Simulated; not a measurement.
# Simulated scanning tunnelling microscopy of Fe(211)

Constant-current images of Fe(211), simulated with PBE, 24 × 16 k-points in the plane, at a sample bias of −0.5 V and +0.5 V. Heights count from the topmost atom.

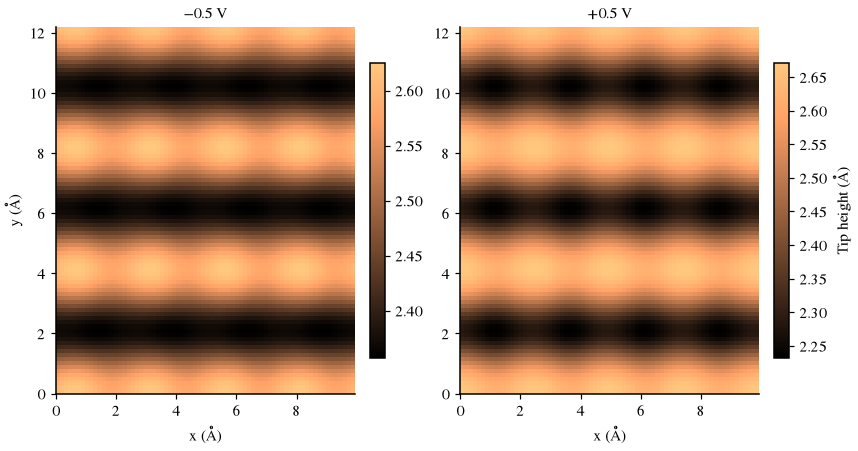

At −0.5 V, where electrons tunnel out of filled states of the sample, the tip stands highest 0.4 Å beside an Fe atom of the outermost layer, and its height varies by 0.27 Å. At +0.5 V, where electrons tunnel into empty states of the sample, the tip stands highest between the atoms, and its height varies by 0.44 Å. The images rest on the density of states at the tip's centre (Tersoff–Hamann), without a real tip's shape or forces.

Run time: 11 min on 4 threads of Arm Neoverse V2, shared host (SCF and DOS, PBE, spin-polarised, Fe, 8 atoms, k-mesh 24×16×1, cutoff 420 eV).
